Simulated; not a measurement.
## Molecular dynamics, with input and output: CH₅B (part 2 of 4)

CH₅B; RKS PBE0/def2-SVPD. It belongs to a series of runs on one base structure; here: dynamics from the last frame of an earlier run.

Geometry of the input (Å):
```
B  0.0077  -0.0345  0.0090
C  -0.0234  -0.0475  1.5547
H  -0.9226  -0.3916  2.1512
H  0.7549  -0.7134  2.0521
H  0.2421  0.9819  2.0368
H  1.0963  0.0268  -0.5822
H  -1.1017  0.0976  -0.5570
```

Log, continued
```
md step    96: t =    48.00 fs  T =  1566.4 K  F+E_penalty+E_count = -1789.88012379 eV  E_kin = 1.012335 eV  conserved = -1788.86778901 eV  (27 SCF iters)
md step    97: t =    48.50 fs  T =  1634.1 K  F+E_penalty+E_count = -1789.92379022 eV  E_kin = 1.056119 eV  conserved = -1788.86767146 eV  (27 SCF iters)
md step    98: t =    49.00 fs  T =  1695.1 K  F+E_penalty+E_count = -1789.96334960 eV  E_kin = 1.095575 eV  conserved = -1788.86777471 eV  (27 SCF iters)
md step    99: t =    49.50 fs  T =  1746.4 K  F+E_penalty+E_count = -1789.99688361 eV  E_kin = 1.128689 eV  conserved = -1788.86819412 eV  (28 SCF iters)
md step   100: t =    50.00 fs  T =  1777.9 K  F+E_penalty+E_count = -1790.01785588 eV  E_kin = 1.149063 eV  conserved = -1788.86879287 eV  (27 SCF iters)
md step   101: t =    50.50 fs  T =  1776.1 K  F+E_penalty+E_count = -1790.01716790 eV  E_kin = 1.147906 eV  conserved = -1788.86926205 eV  (27 SCF iters)
md step   102: t =    51.00 fs  T =  1730.4 K  F+E_penalty+E_count = -1789.98767129 eV  E_kin = 1.118343 eV  conserved = -1788.86932802 eV  (27 SCF iters)
md step   103: t =    51.50 fs  T =  1639.0 K  F+E_penalty+E_count = -1789.92820319 eV  E_kin = 1.059279 eV  conserved = -1788.86892409 eV  (27 SCF iters)
md step   104: t =    52.00 fs  T =  1510.8 K  F+E_penalty+E_count = -1789.84464851 eV  E_kin = 0.976446 eV  conserved = -1788.86820241 eV  (24 SCF iters)
md step   105: t =    52.50 fs  T =  1362.1 K  F+E_penalty+E_count = -1789.74776857 eV  E_kin = 0.880351 eV  conserved = -1788.86741732 eV  (26 SCF iters)
md step   106: t =    53.00 fs  T =  1210.9 K  F+E_penalty+E_count = -1789.64942131 eV  E_kin = 0.782630 eV  conserved = -1788.86679156 eV  (28 SCF iters)
md step   107: t =    53.50 fs  T =  1071.8 K  F+E_penalty+E_count = -1789.55916030 eV  E_kin = 0.692726 eV  conserved = -1788.86643458 eV  (28 SCF iters)
md step   108: t =    54.00 fs  T =   953.4 K  F+E_penalty+E_count = -1789.48251182 eV  E_kin = 0.616192 eV  conserved = -1788.86631960 eV  (28 SCF iters)
md step   109: t =    54.50 fs  T =   858.7 K  F+E_penalty+E_count = -1789.42129923 eV  E_kin = 0.554975 eV  conserved = -1788.86632453 eV  (28 SCF iters)
md step   110: t =    55.00 fs  T =   787.7 K  F+E_penalty+E_count = -1789.37541728 eV  E_kin = 0.509099 eV  conserved = -1788.86631800 eV  (28 SCF iters)
md step   111: t =    55.50 fs  T =   740.5 K  F+E_penalty+E_count = -1789.34479240 eV  E_kin = 0.478557 eV  conserved = -1788.86623585 eV  (28 SCF iters)
md step   112: t =    56.00 fs  T =   718.4 K  F+E_penalty+E_count = -1789.33039305 eV  E_kin = 0.464292 eV  conserved = -1788.86610065 eV  (28 SCF iters)
md step   113: t =    56.50 fs  T =   724.1 K  F+E_penalty+E_count = -1789.33395558 eV  E_kin = 0.467965 eV  conserved = -1788.86599011 eV  (27 SCF iters)
md step   114: t =    57.00 fs  T =   759.5 K  F+E_penalty+E_count = -1789.35685497 eV  E_kin = 0.490864 eV  conserved = -1788.86599065 eV  (28 SCF iters)
md step   115: t =    57.50 fs  T =   824.2 K  F+E_penalty+E_count = -1789.39881011 eV  E_kin = 0.532648 eV  conserved = -1788.86616176 eV  (28 SCF iters)
md step   116: t =    58.00 fs  T =   913.6 K  F+E_penalty+E_count = -1789.45697366 eV  E_kin = 0.590455 eV  conserved = -1788.86651892 eV  (27 SCF iters)
md step   117: t =    58.50 fs  T =  1019.2 K  F+E_penalty+E_count = -1789.52570841 eV  E_kin = 0.658684 eV  conserved = -1788.86702469 eV  (28 SCF iters)
md step   118: t =    59.00 fs  T =  1128.9 K  F+E_penalty+E_count = -1789.59719276 eV  E_kin = 0.729606 eV  conserved = -1788.86758643 eV  (27 SCF iters)
md step   119: t =    59.50 fs  T =  1229.8 K  F+E_penalty+E_count = -1789.66287415 eV  E_kin = 0.794808 eV  conserved = -1788.86806580 eV  (28 SCF iters)
md step   120: t =    60.00 fs  T =  1311.0 K  F+E_penalty+E_count = -1789.71558542 eV  E_kin = 0.847271 eV  conserved = -1788.86831418 eV  (28 SCF iters)
md step   121: t =    60.50 fs  T =  1367.0 K  F+E_penalty+E_count = -1789.75174757 eV  E_kin = 0.883505 eV  conserved = -1788.86824263 eV  (28 SCF iters)
md step   122: t =    61.00 fs  T =  1399.8 K  F+E_penalty+E_count = -1789.77260211 eV  E_kin = 0.904697 eV  conserved = -1788.86790493 eV  (25 SCF iters)
md step   123: t =    61.50 fs  T =  1417.0 K  F+E_penalty+E_count = -1789.78331080 eV  E_kin = 0.915788 eV  conserved = -1788.86752285 eV  (28 SCF iters)
md step   124: t =    62.00 fs  T =  1427.0 K  F+E_penalty+E_count = -1789.78966430 eV  E_kin = 0.922282 eV  conserved = -1788.86738219 eV  (27 SCF iters)
md step   125: t =    62.50 fs  T =  1433.3 K  F+E_penalty+E_count = -1789.79398284 eV  E_kin = 0.926357 eV  conserved = -1788.86762596 eV  (27 SCF iters)
md step   126: t =    63.00 fs  T =  1431.3 K  F+E_penalty+E_count = -1789.79314811 eV  E_kin = 0.925039 eV  conserved = -1788.86810913 eV  (28 SCF iters)
md step   127: t =    63.50 fs  T =  1411.5 K  F+E_penalty+E_count = -1789.78073312 eV  E_kin = 0.912254 eV  conserved = -1788.86847894 eV  (28 SCF iters)
md step   128: t =    64.00 fs  T =  1367.1 K  F+E_penalty+E_count = -1789.75202694 eV  E_kin = 0.883585 eV  conserved = -1788.86844204 eV  (28 SCF iters)
md step   129: t =    64.50 fs  T =  1300.0 K  F+E_penalty+E_count = -1789.70817054 eV  E_kin = 0.840182 eV  conserved = -1788.86798852 eV  (28 SCF iters)
md step   130: t =    65.00 fs  T =  1220.6 K  F+E_penalty+E_count = -1789.65624636 eV  E_kin = 0.788869 eV  conserved = -1788.86737780 eV  (27 SCF iters)
md step   131: t =    65.50 fs  T =  1142.8 K  F+E_penalty+E_count = -1789.60552875 eV  E_kin = 0.738618 eV  conserved = -1788.86691098 eV  (28 SCF iters)
md step   132: t =    66.00 fs  T =  1077.5 K  F+E_penalty+E_count = -1789.56311655 eV  E_kin = 0.696407 eV  conserved = -1788.86670945 eV  (28 SCF iters)
md step   133: t =    66.50 fs  T =  1029.6 K  F+E_penalty+E_count = -1789.53211312 eV  E_kin = 0.665426 eV  conserved = -1788.86668705 eV  (28 SCF iters)
md step   134: t =    67.00 fs  T =   999.7 K  F+E_penalty+E_count = -1789.51282435 eV  E_kin = 0.646137 eV  conserved = -1788.86668698 eV  (28 SCF iters)
md step   135: t =    67.50 fs  T =   987.9 K  F+E_penalty+E_count = -1789.50507174 eV  E_kin = 0.638453 eV  conserved = -1788.86661905 eV  (28 SCF iters)
md step   136: t =    68.00 fs  T =   995.1 K  F+E_penalty+E_count = -1789.50960937 eV  E_kin = 0.643113 eV  conserved = -1788.86649627 eV  (28 SCF iters)
md step   137: t =    68.50 fs  T =  1023.7 K  F+E_penalty+E_count = -1789.52802617 eV  E_kin = 0.661635 eV  conserved = -1788.86639152 eV  (28 SCF iters)
md step   138: t =    69.00 fs  T =  1075.9 K  F+E_penalty+E_count = -1789.56170492 eV  E_kin = 0.695325 eV  conserved = -1788.86638038 eV  (27 SCF iters)
md step   139: t =    69.50 fs  T =  1151.5 K  F+E_penalty+E_count = -1789.61069091 eV  E_kin = 0.744185 eV  conserved = -1788.86650543 eV  (28 SCF iters)
md step   140: t =    70.00 fs  T =  1247.5 K  F+E_penalty+E_count = -1789.67303714 eV  E_kin = 0.806272 eV  conserved = -1788.86676475 eV  (25 SCF iters)
md step   141: t =    70.50 fs  T =  1358.0 K  F+E_penalty+E_count = -1789.74482530 eV  E_kin = 0.877708 eV  conserved = -1788.86711766 eV  (28 SCF iters)
md step   142: t =    71.00 fs  T =  1475.0 K  F+E_penalty+E_count = -1789.82077819 eV  E_kin = 0.953274 eV  conserved = -1788.86750427 eV  (27 SCF iters)
md step   143: t =    71.50 fs  T =  1589.5 K  F+E_penalty+E_count = -1789.89515624 eV  E_kin = 1.027282 eV  conserved = -1788.86787420 eV  (27 SCF iters)
md step   144: t =    72.00 fs  T =  1693.2 K  F+E_penalty+E_count = -1789.96250023 eV  E_kin = 1.094291 eV  conserved = -1788.86820908 eV  (27 SCF iters)
md step   145: t =    72.50 fs  T =  1778.4 K  F+E_penalty+E_count = -1790.01790494 eV  E_kin = 1.149393 eV  conserved = -1788.86851178 eV  (27 SCF iters)
md step   146: t =    73.00 fs  T =  1838.5 K  F+E_penalty+E_count = -1790.05698591 eV  E_kin = 1.188224 eV  conserved = -1788.86876170 eV  (28 SCF iters)
md step   147: t =    73.50 fs  T =  1868.0 K  F+E_penalty+E_count = -1790.07617416 eV  E_kin = 1.207293 eV  conserved = -1788.86888090 eV  (28 SCF iters)
md step   148: t =    74.00 fs  T =  1864.5 K  F+E_penalty+E_count = -1790.07378061 eV  E_kin = 1.205008 eV  conserved = -1788.86877280 eV  (28 SCF iters)
md step   149: t =    74.50 fs  T =  1830.2 K  F+E_penalty+E_count = -1790.05128082 eV  E_kin = 1.182864 eV  conserved = -1788.86841725 eV  (28 SCF iters)
these checks for a lower state are left out or cut short: starts, cluster_reference, orbital_swaps, neighbouring_geometries, increment
648 factors; their error is unknown
mean field -1790.01351278 eV, -65.7817832798 hartree, gradient 9.3e-6 eV, S^2 0.000000; 0 other end points of the search recorded, 0 dependent functions left out
the calculation of the forces begins
reference -1790.01353760 eV, -65.7817841922 hartree; 8, 8 occupied and 72, 72 virtual orbitals, 648 factors
648 factors; their error is unknown
mean field -1790.01351278 eV, -65.7817832798 hartree, gradient 9.9e-6 eV, S^2 0.000000; 1 other end points of the search recorded, 0 dependent functions left out
the calculation of the forces begins
reference -1790.01353760 eV, -65.7817841922 hartree; 8, 8 occupied and 72, 72 virtual orbitals, 648 factors
md step   150: t =    75.00 fs  T =  1772.5 K  F+E_penalty+E_count = -1790.01351278 eV  E_kin = 1.145583 eV  conserved = -1788.86792937 eV  (24 SCF iters)
```

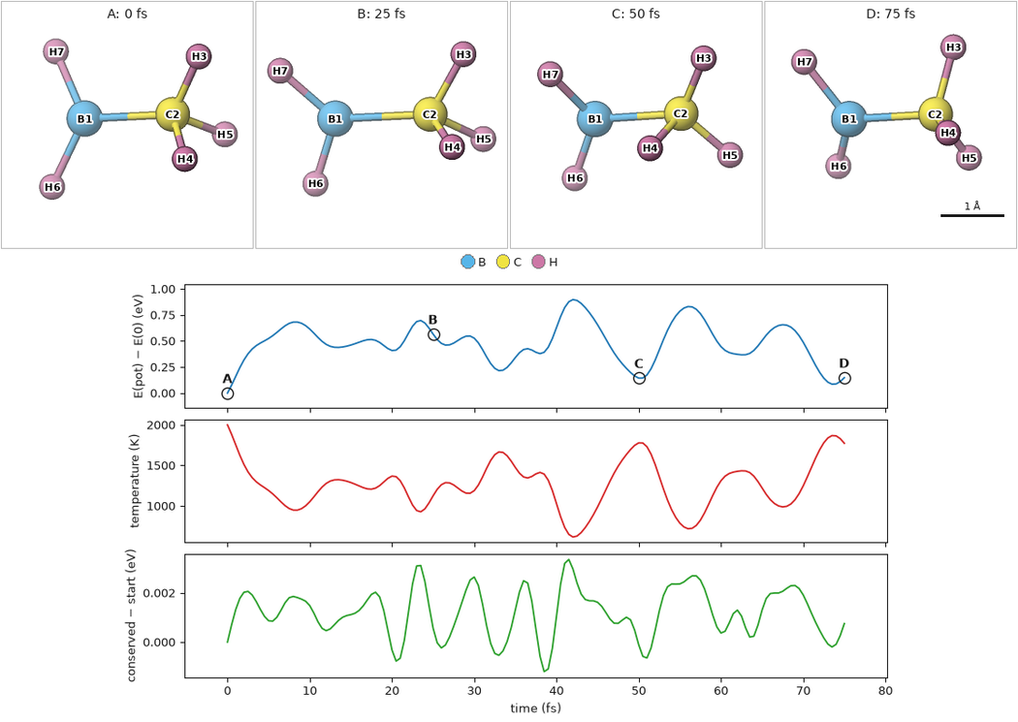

*Frames of the molecular dynamics (ball-and-stick, seen at a tilt) above the curves, on which the letters mark them.*

The trajectory kept here has 151 frames over 75 fs. The temperature starts at 2000 K, ranges from 616 to 2000 K and averages 1238 K over the second half. The potential energy ends 0.148 eV above its first value. The conserved quantity stays within 0.0046 eV. After an unweighted best fit of the last frame on the first, the root-mean-square displacement is 0.52 Å.

```
Total energy: -1790.01353760 eV, -65.7817841922 hartree
Atom 0 at     0.043502    -0.027261     0.039915 Å, force    -2.233161    -1.204866     0.403540 eV/Å
Atom 1 at    -0.030221    -0.062854     1.556579 Å, force    -0.248131     0.427431     0.453701 eV/Å
Atom 2 at    -1.100882     0.198281     1.785525 Å, force     0.815009    -0.017239     0.245046 eV/Å
Atom 3 at     0.234958    -0.952303     2.121819 Å, force    -0.095034    -0.550362     0.031516 eV/Å
Atom 4 at     0.707138     0.692046     1.819367 Å, force    -0.142733     0.486900     0.956476 eV/Å
Atom 5 at     0.829601     0.619571    -0.424637 Å, force     1.871127     1.142917    -1.500764 eV/Å
Atom 6 at    -0.903992    -0.451045    -0.554239 Å, force     0.032923    -0.284782    -0.589515 eV/Å
Dipole moment:     0.033271    -0.029482     0.135065 e Å
```

Trajectory as extended XYZ (Å, eV, eV/Å), 60 of the 151 frames kept, from step=0 to step=150
```
7
Properties=species:S:1:pos:R:3:forces:R:3 step=0 time_fs=0.0 energy=-1790.16128 temperature=2000.0
B     0.0077   -0.0345    0.0090   -0.5747   0.8131  -0.3199
C    -0.0234   -0.0475    1.5547    0.6620  -0.2796   3.0774
H    -0.9226   -0.3916    2.1512    0.2128   0.5648  -1.0878
H     0.7549   -0.7134    2.0521   -0.1981   0.6541  -0.7980
H     0.2421    0.9819    2.0368   -0.3445  -1.2693  -1.0671
H     1.0963    0.0268   -0.5822   -0.7470  -0.1937   0.1840
H    -1.1017    0.0976   -0.5570    0.9894  -0.2894   0.0113
7
Properties=species:S:1:pos:R:3:forces:R:3 step=3 time_fs=1.5 energy=-1789.91716 temperature=1625.0
B     0.0072   -0.0474    0.0446   -0.0466   1.5375  -2.7781
C    -0.0337   -0.0449    1.5328    1.2599  -0.2611   4.6324
H    -0.9107   -0.4202    2.1403    0.0978   0.9673  -0.9670
H     0.7375   -0.7164    2.0352   -0.0670   0.6027  -0.8276
H     0.3436    1.0019    1.9720   -0.9510  -1.8128  -1.0503
H     1.1161    0.1268   -0.5980   -1.3746  -0.5144   0.7609
H    -1.0888    0.1168   -0.5695    1.0816  -0.5192   0.2296
7
Properties=species:S:1:pos:R:3:forces:R:3 step=5 time_fs=2.5 energy=-1789.78373 temperature=1419.0
B     0.0067   -0.0544    0.0656    0.2213   1.9236  -4.1723
C    -0.0394   -0.0435    1.5227    1.5586  -0.2605   5.0678
H    -0.9014   -0.4281    2.1213   -0.2010   1.0562  -0.6646
H     0.7249   -0.7111    2.0140    0.1866   0.3716  -0.6621
H     0.4007    0.9943    1.9162   -1.2126  -1.7451  -0.8168
H     1.1137    0.1877   -0.6002   -1.4833  -0.7212   0.9796
H    -1.0673    0.1238   -0.5753    0.9304  -0.6246   0.2684
7
Properties=species:S:1:pos:R:3:forces:R:3 step=8 time_fs=4.0 energy=-1789.68097 temperature=1258.9
B     0.0064   -0.0615    0.0898    0.5179   2.2526  -5.5000
C    -0.0455   -0.0418    1.5151    1.7444  -0.3854   4.7068
H    -0.8926   -0.4214    2.0823   -0.8626   0.9500   0.0353
H     0.7105   -0.6977    1.9714    0.7046  -0.1965  -0.2078
H     0.4645    0.9530    1.8191   -1.2672  -0.9877  -0.2109
H     1.0840    0.2657   -0.5857   -1.2395  -0.9370   1.0441
H    -1.0195    0.1229   -0.5795    0.4024  -0.6959   0.1325
7
Properties=species:S:1:pos:R:3:forces:R:3 step=10 time_fs=5.0 energy=-1789.63696 temperature=1190.1
B     0.0068   -0.0638    0.0999    0.6193   2.2655  -5.6805
C    -0.0479   -0.0410    1.5148    1.5815  -0.7919   3.9559
H    -0.8960   -0.4054    2.0558   -1.2461   0.8079   0.5049
H     0.7086   -0.6902    1.9399    0.9812  -0.5860   0.1229
H     0.4920    0.9127    1.7510   -0.9970  -0.0331   0.2909
H     1.0490    0.3068   -0.5637   -0.8168  -0.9756   0.8992
H    -0.9822    0.1140   -0.5806   -0.1221  -0.6868  -0.0934
7
Properties=species:S:1:pos:R:3:forces:R:3 step=13 time_fs=6.5 energy=-1789.54618 temperature=1050.3
B     0.0083   -0.0635    0.1058    0.4128   1.9301  -4.8282
C    -0.0492   -0.0413    1.5201    0.8754  -2.0598   2.8184
H    -0.9236   -0.3670    2.0257   -1.2228   0.7006   0.8426
H     0.7233   -0.6902    1.8954    0.9220  -0.8286   0.4355
H     0.5169    0.8553    1.6554   -0.2419   1.6657   0.9254
H     0.9840    0.3513   -0.5156    0.2443  -0.7837   0.3557
H    -0.9301    0.0886   -0.5848   -0.9897  -0.6243  -0.5493
7
Properties=species:S:1:pos:R:3:forces:R:3 step=15 time_fs=7.5 energy=-1789.49227 temperature=967.6
B     0.0098   -0.0611    0.1042   -0.1387   1.4876  -3.7354
C    -0.0491   -0.0433    1.5266    0.4438  -2.7841   2.3584
H    -0.9566   -0.3330    2.0153   -0.6916   0.7115   0.7561
H     0.7441   -0.6998    1.8706    0.5036  -0.6615   0.4916
H     0.5295    0.8344    1.6018    0.0833   2.2913   1.1216
H     0.9422    0.3714   -0.4786    1.2013  -0.4573  -0.2063
H    -0.9060    0.0640   -0.5936   -1.4018  -0.5875  -0.7862
7
Properties=species:S:1:pos:R:3:forces:R:3 step=18 time_fs=9.0 energy=-1789.49119 temperature=965.9
B     0.0116   -0.0552    0.0959   -1.4196   0.7439  -2.1376
C    -0.0483   -0.0506    1.5398    0.5089  -2.4980   1.8074
H    -1.0161   -0.2692    2.0125    0.4670   0.6455   0.4100
H     0.7827   -0.7248    1.8421   -0.3608  -0.1294   0.4901
H     0.5490    0.8429    1.5417   -0.2914   1.6721   1.1955
H     0.9038    0.3945   -0.4285    2.4817   0.1225  -1.0125
H    -0.8950    0.0167   -0.6207   -1.3857  -0.5566  -0.7529
7
Properties=species:S:1:pos:R:3:forces:R:3 step=20 time_fs=10.0 energy=-1789.54659 temperature=1051.2
B     0.0113   -0.0503    0.0878   -1.9858   0.4763  -1.5783
C    -0.0472   -0.0580    1.5505    0.8198  -1.5626   1.2601
H    -1.0519   -0.2189    2.0161    1.1432   0.4649   0.2051
H     0.8052   -0.7438    1.8290   -0.8446   0.2120   0.5105
H     0.5592    0.8696    1.5159   -0.8266   0.6661   1.2359
H     0.9060    0.4105   -0.4060    2.6429   0.2494  -1.1827
H    -0.9043   -0.0215   -0.6479   -0.9488  -0.5062  -0.4507
7
Properties=species:S:1:pos:R:3:forces:R:3 step=23 time_fs=11.5 energy=-1789.66471 temperature=1232.5
B     0.0077   -0.0422    0.0730   -1.6969   0.5631  -1.4772
C    -0.0443   -0.0711    1.5682    1.0600   0.0613   0.1567
H    -1.0838   -0.1360    2.0248    1.6885   0.0261   0.0606
H     0.8232   -0.7679    1.8187   -1.1981   0.4941   0.6086
H     0.5585    0.9188    1.4994   -1.3268  -0.6582   1.2744
H     0.9543    0.4381   -0.3926    1.5222  -0.1737  -0.7868
H    -0.9334   -0.0876   -0.6954   -0.0489  -0.3127   0.1636
```

The PBE0/def2-SVPD dynamics run behind this (7 atoms in its input) took 3.4 min of wall time on one thread of Arm Neoverse V1, with a peak memory of 0.11 GiB. Launch command: `dft run input.yaml --threads 1 --pin off --max-ram 2048MiB --backend cpu --events-out ev --progress --plain --runs-dir out`. The host was shared, so the time is rough. The program was a development build.
